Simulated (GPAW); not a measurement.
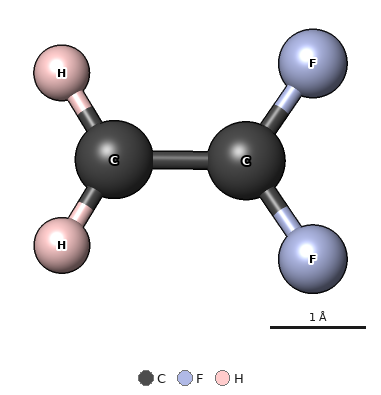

*The structure as given in the input (ball-and-stick view, seen at a tilt).*

Bond lengths as drawn: C–C 1.39 Å, C–F 1.28 Å and C–H 1.09 Å.

# Solvation calculation, with input and output: C2H2F2 (charge +1) (part 1 of 2)

C2H2F2, charge +1, multiplicity 2, SMILES [CH2+][C](F)F, computed with SVWN5/dz(dzp), UKS, scalar-relativistic datasets, continuum, electrostatics alone, water's cavity solvent toluene (GPAW 26.7.0).

The geometry comes from this level: GFN2-xTB.

## The input (calc.py)
```python
from ase.io import read
from ase.units import kcal, mol
from gpaw import GPAW, setup_paths
from gpaw.atom.configurations import parameters
from gpaw.atom.generator import Generator
from gpaw.solvation import EffectivePotentialCavity, GradientSurface, LinearDielectric, Power12Potential, SolvationGPAW

# Atomic positions
atoms = read('run.xyz')
atoms.center(vacuum=4.0)
atoms.set_initial_magnetic_moments([1.0, 0.0, 0.0, 0.0, 0.0, 0.0])

# Generate the setups first
for symbol in ['C', 'F', 'H']:
    Generator(symbol, xcname='LDA_X+LDA_C_VWN', scalarrel=True, nofiles=True, txt=None).run(**parameters[symbol])
setup_paths.insert(0, '.')

# DFT calculator
calc = GPAW(mode='lcao',
            basis='dz(dzp)',
            h=0.2,
            xc='LDA_X+LDA_C_VWN',
            charge=1,
            occupations={'name': 'fermi-dirac', 'width': 0.0, 'fixmagmom': True},
            maxiter=100,
            symmetry='off',
            legacy_gpaw=True,
            txt='-')
atoms.calc = calc
e_gas = atoms.get_potential_energy()

# Dielectric constant of toluene; cavity of the water model, electrostatics alone
solvent = dict(cavity=EffectivePotentialCavity(effective_potential=Power12Potential(atomic_radii={'H': 1.09}, u0=0.18),
                                               temperature=298.15, surface_calculator=GradientSurface()),
               dielectric=LinearDielectric(epsinf=2.37),
               interactions=[])
calc = SolvationGPAW(mode='lcao',
                     symmetry='off',
                     basis='dz(dzp)',
                     occupations={'name': 'fermi-dirac', 'width': 0.0, 'fixmagmom': True},
                     h=0.2,
                     xc='LDA_X+LDA_C_VWN',
                     charge=1,
                     maxiter=100,
                     txt='-',
                     **solvent)
atoms.calc = calc
e_sol = atoms.get_potential_energy()
dg = (e_sol - e_gas) / (kcal / mol)
print(f'Electrostatic solvation energy: {dg:.2f} kcal/mol')
```

## File run.xyz
```
6

C     -0.311240     0.627880    -0.251470
C      0.269710    -0.543000     0.216990
F     -0.401710    -1.524620     0.680470
F      1.529160    -0.747770     0.228470
H      0.308060     1.437100    -0.637380
H     -1.393960     0.750410    -0.237080
```

Launch command:
```bash
python calc.py
```

## Output
```
___ ___ ___ _ _ _
 |   |   |_  | | | |
 | | | | | . | | | |
 |__ |  _|___|_____|  26.7.0
 |___|_|

units:  Angstrom and eV
cores:  1
OpenMP: False

Versions:
  Python: 3.12.14
  ASE:    3.29.0
  Numpy:  2.5.5
  Scipy:  1.18.1
  Libxc:  7.0.0

Input parameters:
  basis: dz(dzp)
  charge: 1
  h: 0.2
  maxiter: 100
  mode: lcao
  occupations: {fixmagmom: True,
                name: fermi-dirac,
                width: 0.0}
  symmetry: off
  xc: LDA_X+LDA_C_VWN

System changes: positions, numbers, cell, pbc, initial_charges, initial_magmoms

Initialize ...

species:
  C:
    name:    Carbon
    Z:       6.0
    valence: 4
    core:    2
    charge:  0.0  # [|e|]
    file:    C.LDA_X+LDA_C_VWN
    compensation charges:
      type: gauss
      rc: 0.20  # [Å]
      lmax: 2
    cutoffs:
      filter: 1.14  # [Å]
      core: 1.14  # [Å]
    projectors
    | kind |    occ | energy [eV] | rcut [Å] |
    |------|--------|-------------|----------|
    |   2s |  2.000 |     -13.640 |    0.635 |
    |   2p |  2.000 |      -5.415 |    0.635 |
    |    s |        |      13.571 |    0.635 |
    |    p |        |      21.796 |    0.635 |
    |    d |        |       0.000 |    0.635 |

    LCAO basis set for C:
      Name: dz(dzp)
      File: C.dzp.basis.gz
      Number of radial functions: 4
      Number of spherical harmonics: 8
        l=0, rc=5.5469 Bohr: 2s-sz confined orbital
        l=1, rc=6.6719 Bohr: 2p-sz confined orbital
        l=0, rc=3.0312 Bohr: 2s-dz split-valence wave
        l=1, rc=3.7500 Bohr: 2p-dz split-valence wave
      Number of RI-basis functions 0

  F:
    name:    Fluorine
    Z:       9.0
    valence: 7
    core:    2
    charge:  0.0  # [|e|]
    file:    F.LDA_X+LDA_C_VWN
    compensation charges:
      type: gauss
      rc: 0.20  # [Å]
      lmax: 2
    cutoffs:
      filter: 1.14  # [Å]
      core: 0.74  # [Å]
    projectors
    | kind |    occ | energy [eV] | rcut [Å] |
    |------|--------|-------------|----------|
    |   2s |  2.000 |     -29.651 |    0.635 |
    |   2p |  5.000 |     -11.297 |    0.635 |
    |    s |        |      -2.440 |    0.635 |
    |    p |        |      15.914 |    0.635 |
    |    d |        |       0.000 |    0.635 |

    LCAO basis set for F:
      Name: dz(dzp)
      File: F.dzp.basis.gz
      Number of radial functions: 4
      Number of spherical harmonics: 8
        l=0, rc=3.8594 Bohr: 2s-sz confined orbital
        l=1, rc=4.8750 Bohr: 2p-sz confined orbital
        l=0, rc=2.0156 Bohr: 2s-dz split-valence wave
        l=1, rc=2.6094 Bohr: 2p-dz split-valence wave
      Number of RI-basis functions 0

  H:
    name:    Hydrogen
    Z:       1.0
    valence: 1
    core:    0
    charge:  0.0  # [|e|]
    file:    H.LDA_X+LDA_C_VWN
    compensation charges:
      type: gauss
      rc: 0.15  # [Å]
      lmax: 2
    cutoffs:
      filter: 0.85  # [Å]
      core: 0.53  # [Å]
    projectors
    | kind |    occ | energy [eV] | rcut [Å] |
    |------|--------|-------------|----------|
    |   1s |  1.000 |      -6.354 |    0.476 |
    |    s |        |      20.858 |    0.476 |
    |    p |        |       0.000 |    0.476 |

    LCAO basis set for H:
      Name: dz(dzp)
      File: H.dzp.basis.gz
      Number of radial functions: 2
      Number of spherical harmonics: 2
        l=0, rc=6.4219 Bohr: 1s-sz confined orbital
        l=0, rc=3.6094 Bohr: 1s-dz split-valence wave
      Number of RI-basis functions 0

Reference energy: -7460.016905  # eV

Spin-polarized calculation.
Initial magnetic moment: 1.000000

Convergence criteria:
 Maximum [total energy] change in last 3 cyles: 0.0005 eV / valence electron
 Maximum integral of absolute [dens]ity change: 0.0001 electrons / valence electron
 Maximum integral of absolute [eigenst]ate change: 4e-08 eV^2 / valence electron
 Maximum number of scf [iter]ations: 100
 (Square brackets indicate name in SCF output, whereas a 'c' in
 the SCF output indicates the quantity has converged.)

Symmetries present (total): 1

  ( 1  0  0)
  ( 0  1  0)
  ( 0  0  1)

1 k-point (Gamma)
1 k-point in the irreducible part of the Brillouin zone
       k-points in crystal coordinates                weights
   0:     0.00000000    0.00000000    0.00000000          1/1

Wave functions: LCAO
  Diagonalizer: Serial LAPACK
  Atomic Correction: dense with blas
  Data-type: float

Occupation numbers: Fixed magnetic moment: 1.000
# Zero width

Eigensolver
   LCAO using direct dense diagonalizer

Densities:
  Coarse grid: 56*56*48 grid
  Fine grid: 112*112*96 grid
  Total Charge: 1.000000

Density mixing:
  Method: fullspin
  Backend: msr1
  Linear mixing parameter: 0.05
  old densities: 10
  Width of damping distribution: 1.1
  Damping of long wavelength oscillations: 1  # (no daming)

Hamiltonian:
  XC and Coulomb potentials evaluated on a 112*112*96 grid
  Using the LDA_X+LDA_C_VWN Exchange-Correlation functional
  Interpolation: tri-quintic (5. degree polynomial)
  Poisson solver: FastPoissonSolver using
    Stencil: 6*3+1=19 point O(h^6) finite-difference Laplacian
    FFT axes: []
    FST axes: [np.int64(2), np.int64(0), np.int64(1)]

Memory estimate:
  Process memory now: 237.51 MiB
  Calculator: 95.59 MiB
    Density: 63.77 MiB
      Arrays: 38.97 MiB
      Localized functions: 3.10 MiB
      Mixer: 21.69 MiB
    Hamiltonian: 29.21 MiB
      Arrays: 28.96 MiB
      XC: 0.00 MiB
      Poisson: 0.00 MiB
      vbar: 0.25 MiB
    Wavefunctions: 2.62 MiB
      C [qnM]: 0.00 MiB
      S, T [2 x qmm]: 0.02 MiB
      P [aqMi]: 0.00 MiB
      BasisFunctions: 2.59 MiB
      Eigensolver: 0.00 MiB

Total number of cores used: 1

Number of atoms: 6
Number of atomic orbitals: 36
Number of bands in calculation: 18
Number of valence electrons: 23
Bands to converge: occupied

... initialized

Initializing position-dependent things.

Density initialized from atomic densities
        .--------------------------.
       /|                          |
      / |                          |
     /  |                          |
    /   |                          |
   /    |                          |
  /     |                          |
 *      |                          |
 |      |                          |
 |      |      HFCC HF             |
 |      |                          |
 |      .--------------------------.
 |     /                          /
 |    /                          /
 |   /                          /
 |  /                          /
 | /                          /
 |/                          /
 *--------------------------*

Atomic positions and initial magnetic moments

Positions:
   0 C      5.082720    6.152500    4.385910    ( 0.0000,  0.0000,  1.0000)
   1 C      5.663670    4.981620    4.854370    ( 0.0000,  0.0000,  0.0000)
   2 F      4.992250    4.000000    5.317850    ( 0.0000,  0.0000,  0.0000)
   3 F      6.923120    4.776850    4.865850    ( 0.0000,  0.0000,  0.0000)
   4 H      5.702020    6.961720    4.000000    ( 0.0000,  0.0000,  0.0000)
   5 H      4.000000    6.275030    4.400300    ( 0.0000,  0.0000,  0.0000)

Unit cell:
           periodic     x           y           z      points  spacing
  1. axis:    no    10.923120    0.000000    0.000000    56     0.1951
  2. axis:    no     0.000000   10.961720    0.000000    56     0.1957
  3. axis:    no     0.000000    0.000000    9.317850    48     0.1941

  Lengths:  10.923120  10.961720   9.317850
  Angles:   90.000000  90.000000  90.000000

Effective grid spacing dv^(1/3) = 0.1950

iter:   1 00:00:07   -23.060378        c          +1.0001
iter:   2 00:00:09   -22.578955        c -0.87    +1.0001
iter:   3 00:00:11   -20.581117        c -0.91    +1.0000
iter:   4 00:00:13   -20.506841        c -1.43    +1.0000
iter:   5 00:00:15   -20.504733        c -2.00    +1.0000
iter:   6 00:00:17   -20.504175c       c -2.48    +1.0000
iter:   7 00:00:19   -20.504176c       c -2.92    +1.0000
iter:   8 00:00:21   -20.504145c       c -3.33    +1.0000
iter:   9 00:00:23   -20.504144c       c -3.90    +1.0000
iter:  10 00:00:25   -20.504144c       c -4.35c   +1.0000

Converged after 10 iterations.

Dipole moment: (5.337771, 5.637475, 4.592166) |e|*Ang

Total magnetic moment: (0.000000, 0.000000, 0.999999)
Local magnetic moments:
   0 C  ( 0.000000,  0.000000,  0.224751)
   1 C  ( 0.000000,  0.000000,  0.067722)
   2 F  ( 0.000000,  0.000000,  0.082500)
   3 F  ( 0.000000,  0.000000,  0.082391)
   4 H  ( 0.000000,  0.000000, -0.005919)
   5 H  ( 0.000000,  0.000000, -0.005923)

Energy contributions relative to reference atoms: (reference = -7460.016905)

Kinetic:        +30.963793
Potential:      -28.717532
External:        +0.000000
XC:             -23.661846
Entropy (-ST):   +0.000000
Local:           +0.911440
SIC:             +0.000000
--------------------------
Free energy:    -20.504144
Extrapolated:   -20.504144

Spin contamination: 0.025644 electrons
                   Up                     Down
 Band  Eigenvalues  Occupancy  Eigenvalues  Occupancy
    0    -42.02524    1.00000    -41.85397    1.00000
    1    -40.00498    1.00000    -39.83355    1.00000
    2    -28.40240    1.00000    -27.80962    1.00000
    3    -24.15239    1.00000    -23.94883    1.00000
    4    -22.75206    1.00000    -22.59881    1.00000
    5    -21.91734    1.00000    -21.52346    1.00000
    6    -21.36397    1.00000    -21.03731    1.00000
    7    -19.02392    1.00000    -18.78615    1.00000
    8    -19.02123    1.00000    -18.69297    1.00000
    9    -18.49398    1.00000    -18.29198    1.00000
   10    -17.94421    1.00000    -17.77898    1.00000
   11    -15.37251    1.00000    -14.30444    0.00000
   12     -9.97527    0.00000     -9.03626    0.00000
   13     -4.98578    0.00000     -4.68634    0.00000
   14     -4.55114    0.00000     -4.39249    0.00000
   15     -3.21382    0.00000     -2.97952    0.00000
   16     -1.22150    0.00000     -1.03062    0.00000
   17      0.62821    0.00000      1.00533    0.00000

Fermi levels: -12.13985, -14.83848

  ___ ___ ___ _ _ _
 |   |   |_  | | | |
 | | | | | . | | | |
 |__ |  _|___|_____|  26.7.0
 |___|_|

units:  Angstrom and eV
cores:  1
OpenMP: False

Versions:
  Python: 3.12.14
  ASE:    3.29.0
  Numpy:  2.5.5
  Scipy:  1.18.1
  Libxc:  7.0.0

Input parameters:
  basis: dz(dzp)
  charge: 1
  h: 0.2
  maxiter: 100
  mode: lcao
  occupations: {fixmagmom: True,
                name: fermi-dirac,
                width: 0.0}
  symmetry: off
  xc: LDA_X+LDA_C_VWN

Implicit solvation parameters:
Cavity:  EffectivePotentialCavity
  Surface Calculator: GradientSurface with 3 nn
  Volume Calculator: None
  EffectivePotentialCavity
    Potential: Power12Potential
      u0: 0.18eV
      pbc_cutoff: 1e-06
      tiny: 1e-10
    temperature: 298.15K
Dielectric:
  Type: LinearDielectric
  Solvent dielectric constant: 2.37

Timing:                              incl.     excl.
```

Timing: the GPAW run behind this (6 atoms in its input) needed 1.9 min of wall time on one thread of AMD EPYC (Zen 3). The host was shared with other jobs, which can slow a run.
